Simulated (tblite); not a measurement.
# C₂HF₂ (charge −1): molecular dynamics

- system: C₂HF₂, charge −1
- method: GFN2-xTB Langevin dynamics, gas phase (tblite 0.8.0)

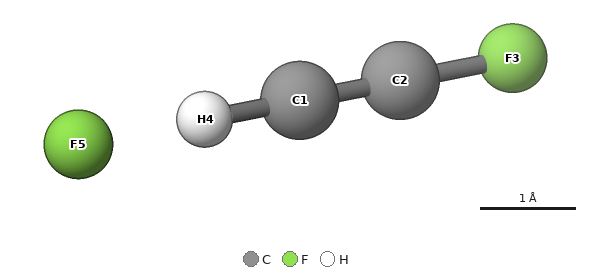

Fig. 1: The starting structure (ball-and-stick view, seen at a tilt; atoms are numbered from 1 in the order of the input). Bond lengths as drawn: C–C 1.20 Å, C–F 1.33 Å and C–H 1.13 Å.

**Input**
```
{"job": {"kind": "md", "xc": "GFN2-xTB", "basis": "xTB", "temperature": 200.0, "steps": 3000}, "charge": -1, "multiplicity": 1, "parts": [{"atoms": "0-3", "charge": 0, "multiplicity": 1}, {"atoms": "4-4", "charge": -1, "multiplicity": 1}]}
C     -0.633205     0.249160    -0.191072
C      0.489923     0.022875     0.148837
F      1.742939    -0.228720     0.527678
H     -1.694901     0.462254    -0.512215
F     -3.103079     0.744778    -0.938190
```

The first line tells a small driver script what to run in tblite; the rest is the geometry in Å.

Hardware: 1 CPU thread, shared host.

Command:
```bash
OMP_NUM_THREADS=1 python <driver script> task.json out
```

**The program's output**
```
t/fs     T/K      E/eV
    0.0   288.9   -390.92109
   75.0   317.5   -390.90487
  150.0   237.8   -390.83294
  225.0   216.8   -390.86567
  300.0   269.1   -390.85662
  375.0   359.6   -390.87502
  450.0   183.4   -390.84278
  525.0   301.4   -390.86550
  600.0   113.4   -390.82377
  675.0   198.5   -390.82709
  750.0   176.4   -390.75866
  825.0   169.0   -390.89634
  900.0   189.3   -390.85271
  975.0   154.0   -390.80019
 1050.0   303.8   -390.75918
 1125.0   264.2   -390.83111
 1200.0   175.1   -390.81285
 1275.0   376.8   -390.87326
 1350.0   257.4   -390.76818
 1425.0   295.4   -390.82427
 1500.0   335.7   -390.85461
```

**Trajectory as extended XYZ (Å, eV, eV/Å), 21 frames, from step=0 to step=3000**
```
5
Properties=species:S:1:pos:R:3:forces:R:3 step=0 time_fs=0.0 energy=-390.92109 temperature=288.9
C     0.0065   -0.0009    0.0019   -0.0020   0.0000   0.0000
C     1.1296   -0.2272    0.3418    0.0020   0.0010   0.0000
F     2.3826   -0.4788    0.7207   -0.0010   0.0000   0.0000
H    -1.0552    0.2122   -0.3192    0.0010   0.0000   0.0000
F    -2.4634    0.4947   -0.7452    0.0000   0.0000   0.0000
5
Properties=species:S:1:pos:R:3:forces:R:3 step=150 time_fs=75.0 energy=-390.90487 temperature=317.5
C    -0.0415   -0.1127    0.1042   -0.6410   0.2530  -0.2300
C     1.0756   -0.3355    0.4597    0.0240   0.1240  -0.0980
F     2.3411   -0.5476    0.7976    0.2110  -0.1290   0.1270
H    -1.0941    0.2056   -0.2380    0.2690  -0.2550   0.1850
F    -2.5014    0.5542   -0.6436    0.1370   0.0080   0.0160
5
Properties=species:S:1:pos:R:3:forces:R:3 step=300 time_fs=150.0 energy=-390.83294 temperature=237.8
C    -0.2754   -0.4280    0.0571    0.6960   0.1870  -0.1470
C     0.8784   -0.4326    0.3931   -0.7780  -0.1360  -0.1680
F     2.0755   -0.7421    0.8425    0.6570  -0.0620   0.2220
H    -1.1901    0.0583   -0.3507   -0.4230  -0.1720   0.2900
F    -2.5724    0.6058   -0.5313   -0.1510   0.1830  -0.1970
5
Properties=species:S:1:pos:R:3:forces:R:3 step=450 time_fs=225.0 energy=-390.86567 temperature=216.8
C    -0.4589   -0.5979    0.0283   -0.9750   0.2610  -0.3980
C     0.6438   -0.7583    0.4399    1.1070  -0.0530   0.5420
F     1.8731   -0.9878    0.9247    0.0030  -0.1170  -0.0910
H    -1.4520   -0.0568   -0.1822    0.2430  -0.3240   0.0330
F    -2.6488    0.6556   -0.3286   -0.3790   0.2340  -0.0860
5
Properties=species:S:1:pos:R:3:forces:R:3 step=600 time_fs=300.0 energy=-390.85662 temperature=269.1
C    -0.6841   -0.3151    0.1772   -0.4250   0.0620  -0.1710
C     0.3277   -0.7265    0.6361    2.1670  -0.4340   0.6950
F     1.5743   -1.0856    1.0599   -0.9820   0.0760  -0.2540
H    -1.5842    0.2323   -0.1196   -0.6960   0.2390  -0.2620
F    -2.7993    1.0177   -0.5428   -0.0640   0.0560  -0.0070
5
Properties=species:S:1:pos:R:3:forces:R:3 step=750 time_fs=375.0 energy=-390.87502 temperature=359.6
C    -0.8592   -0.0514    0.4908    1.4510  -0.8360   0.5390
C     0.1894   -0.6144    0.7053   -0.9880   0.3360  -0.3350
F     1.2987   -1.3347    0.9315   -0.2560   0.2660   0.0290
H    -1.7409    0.4834    0.0791   -0.0920   0.2040  -0.2880
F    -2.7417    1.2074   -0.7882   -0.1150   0.0300   0.0550
5
Properties=species:S:1:pos:R:3:forces:R:3 step=900 time_fs=450.0 energy=-390.84278 temperature=183.4
C    -0.7659    0.0481    0.3994    0.4680   0.0230  -0.2430
C     0.2055   -0.6492    0.5569   -1.0270   0.3090  -0.1970
F     1.0804   -1.5926    0.8726    0.4250  -0.1220   0.1770
H    -1.5026    0.6661   -0.2271    0.1130  -0.3270   0.2590
F    -2.5247    1.1731   -1.1757    0.0210   0.1170   0.0050
5
Properties=species:S:1:pos:R:3:forces:R:3 step=1050 time_fs=525.0 energy=-390.86550 temperature=301.4
C    -0.6463    0.0130    0.2146    0.7540  -0.5730  -0.1110
C     0.2403   -0.7714    0.4681   -1.6550   1.2840  -0.4820
F     1.0492   -1.6522    0.9934    0.7500  -0.6120   0.3690
H    -1.3252    0.6136   -0.4656    0.0720  -0.0690   0.1540
F    -2.2466    1.3214   -1.4600    0.0790  -0.0300   0.0700
5
Properties=species:S:1:pos:R:3:forces:R:3 step=1200 time_fs=600.0 energy=-390.82377 temperature=113.4
C    -0.5756   -0.2777   -0.1186   -0.8320   0.6460  -0.5650
C     0.2039   -1.0041    0.3981    1.7530  -0.6640   0.6710
F     1.2885   -1.6035    0.9275   -0.5530  -0.1200  -0.0310
H    -1.1443    0.4838   -0.6874   -0.4110   0.2030  -0.0790
F    -1.8729    1.6174   -1.4153    0.0440  -0.0660   0.0040
5
Properties=species:S:1:pos:R:3:forces:R:3 step=1350 time_fs=675.0 energy=-390.82709 temperature=198.5
C    -0.3966   -0.4822   -0.3139    0.4830  -0.3000   0.2160
C     0.5200   -0.8736    0.3592    0.1660  -0.4460  -0.3810
F     1.5014   -1.6296    0.8724   -0.2650   0.2920   0.1480
H    -0.9675    0.2952   -0.8518   -0.3180   0.4060   0.1780
F    -1.6429    1.5909   -1.2586   -0.0660   0.0480  -0.1620
5
Properties=species:S:1:pos:R:3:forces:R:3 step=1500 time_fs=750.0 energy=-390.75866 temperature=176.4
C     0.0277   -0.3215   -0.2936    0.1970   0.6790  -0.3110
C     0.9306   -0.8953    0.2713   -1.3760   0.6170  -0.6970
F     1.7067   -1.7489    0.9189    0.2970  -0.1030   0.1250
H    -0.6423    0.5272   -0.8343    0.4340  -0.7700   0.8300
F    -1.6883    1.6680   -1.2128    0.4480  -0.4230   0.0520
5
Properties=species:S:1:pos:R:3:forces:R:3 step=1650 time_fs=825.0 energy=-390.89634 temperature=169.0
C     0.3192    0.1328    0.0212    0.4980  -0.9790   0.4250
C     0.9486   -0.8124    0.4383   -1.0490   1.5070  -0.6590
F     1.7152   -1.7726    0.9208    0.3470  -0.4100   0.1930
H    -0.4831    0.8385   -0.4012    0.2940  -0.1880   0.0610
F    -1.5144    1.6840   -0.9954   -0.0900   0.0700  -0.0200
5
Properties=species:S:1:pos:R:3:forces:R:3 step=1800 time_fs=900.0 energy=-390.85271 temperature=189.3
C     0.4047    0.3043    0.1684   -0.9260   1.0930  -0.6700
C     0.9912   -0.7049    0.4136   -0.0910   0.0520   0.0390
F     1.6919   -1.7198    0.8646    0.3910  -0.5120   0.1770
H    -0.3350    1.0229   -0.3572    0.3120  -0.5180   0.2310
F    -1.4843    1.7355   -1.1886    0.3140  -0.1160   0.2220
5
Properties=species:S:1:pos:R:3:forces:R:3 step=1950 time_fs=975.0 energy=-390.80019 temperature=154.0
C     0.2098    0.3307    0.3558   -0.3810   0.6640  -0.0560
C     0.9267   -0.6092    0.4631    0.9950  -1.4860  -0.0740
F     1.7096   -1.6910    0.5816   -0.2950   0.5100   0.1550
H    -0.4260    1.0609   -0.1191   -0.6160   0.4720  -0.2980
F    -1.5288    1.8968   -1.1242    0.2970  -0.1590   0.2730
5
Properties=species:S:1:pos:R:3:forces:R:3 step=2100 time_fs=1050.0 energy=-390.75918 temperature=303.8
C    -0.0332    0.2923    0.3548   -1.0140   1.0470   0.6920
C     0.7765   -0.5584    0.3098    2.0310  -2.0280  -0.0360
F     1.6694   -1.5481    0.3882   -0.0880  -0.0630   0.0020
H    -0.5232    1.1941    0.0280   -0.6990   0.5190  -0.4710
F    -1.2024    2.1223   -0.9002   -0.2300   0.5250  -0.1870
5
Properties=species:S:1:pos:R:3:forces:R:3 step=2250 time_fs=1125.0 energy=-390.83111 temperature=264.2
C    -0.0677    0.3549    0.1559   -0.0140   0.7350  -0.2010
C     0.7464   -0.5275    0.1091    0.3640  -0.3590  -0.1090
F     1.6146   -1.5819    0.0812   -0.6770   0.6810   0.1080
H    -0.5478    1.4221   -0.0772    0.1910  -0.7900   0.0070
F    -1.1084    2.7022   -0.6064    0.1360  -0.2670   0.1950
5
Properties=species:S:1:pos:R:3:forces:R:3 step=2400 time_fs=1200.0 energy=-390.81285 temperature=175.1
C     0.1710    0.4894   -0.1048    1.0710  -2.0290   0.7130
C     0.7539   -0.5756    0.0643   -1.3290   2.1200  -0.4320
F     1.3197   -1.7998    0.1386   -0.1610   0.5170  -0.0270
H    -0.3645    1.5384   -0.0750    0.4250  -0.4970  -0.4370
F    -0.9260    2.8692   -0.3763   -0.0050  -0.1120   0.1830
5
Properties=species:S:1:pos:R:3:forces:R:3 step=2550 time_fs=1275.0 energy=-390.87326 temperature=376.8
C     0.7199    0.6784   -0.5236   -0.1380   0.4160  -0.0580
C     0.9410   -0.4410   -0.1653    0.3270  -0.9400   0.1120
F     1.3422   -1.7112    0.0766   -0.1960   0.6270  -0.0950
H     0.1690    1.6711   -0.5158   -0.0330  -0.1930   0.1150
F    -0.7665    2.7982   -0.2496    0.0400   0.0910  -0.0730
5
Properties=species:S:1:pos:R:3:forces:R:3 step=2700 time_fs=1350.0 energy=-390.76818 temperature=257.4
C     1.2734    0.8001   -0.7108    0.1710  -0.6810   0.0640
C     1.3218   -0.3662   -0.4099   -0.0630  -0.5290   0.0260
F     1.4561   -1.7027   -0.1837    0.1040   0.7820  -0.1750
H     0.6614    1.7316   -0.5919    0.0120   0.0180   0.0740
F    -0.3928    2.5839   -0.1252   -0.2250   0.4100   0.0110
5
Properties=species:S:1:pos:R:3:forces:R:3 step=2850 time_fs=1425.0 energy=-390.82427 temperature=295.4
C     1.2887    0.6453   -0.7803   -0.6950   2.6400  -0.0690
C     1.4757   -0.5111   -0.6358    0.8410  -2.4110   0.3960
F     1.9840   -1.7488   -0.5341   -0.2300   0.1180  -0.1360
H     0.7343    1.6152   -0.5176   -0.0060  -0.4250  -0.1400
F    -0.2330    2.6243    0.0138    0.0900   0.0780  -0.0510
5
Properties=species:S:1:pos:R:3:forces:R:3 step=3000 time_fs=1500.0 energy=-390.85461 temperature=335.7
C     1.0370    0.2805   -0.5023    2.1620  -2.1320  -0.3940
C     1.8956   -0.5800   -0.6506   -2.0500   1.9700   0.3790
F     2.6445   -1.6559   -0.8306    0.1220  -0.1300  -0.0470
H     0.6114    1.2726   -0.2867   -0.3240   0.3940   0.0980
F    -0.0055    2.6656    0.0584    0.0900  -0.1020  -0.0350
```

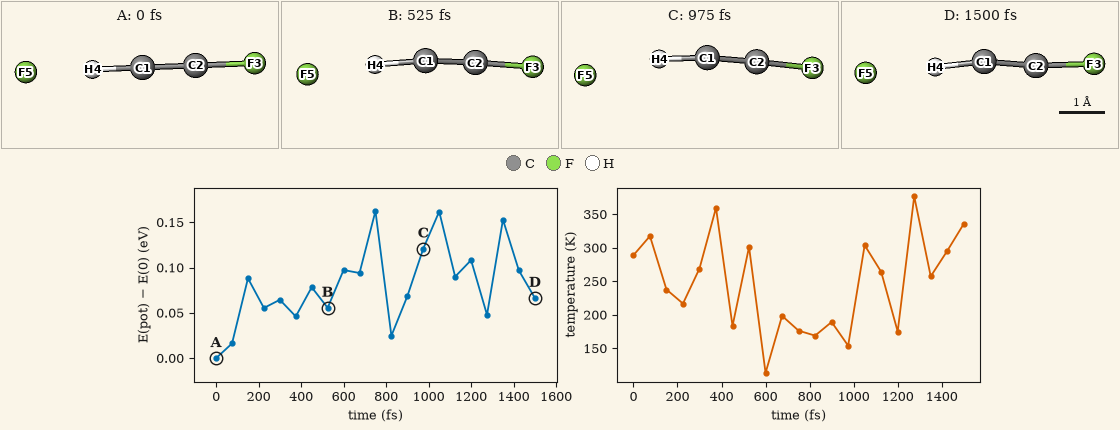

Fig. 2: Frames of the molecular dynamics (ball-and-stick, seen at an oblique angle) above the curves, on which the letters mark them. The trajectory kept here has 21 frames over 1500 fs. The temperature starts at 289 K, ranges from 113 to 377 K and averages 245 K over the second half. The potential energy ends 0.066 eV above its first value. After an unweighted best fit of the last frame on the first, the root-mean-square displacement is 0.14 Å, and C1 has moved furthest (0.24 Å).

**Summary**

```tsv
quantity	value
outcome	finished
mean temperature over the second half	245 K
trajectory	21 frames kept, 1500 fs
wall time	7.3 s
peak memory	0.18 GiB
```

Hardware used: one thread of Arm Neoverse V1. The machine was shared with other jobs.
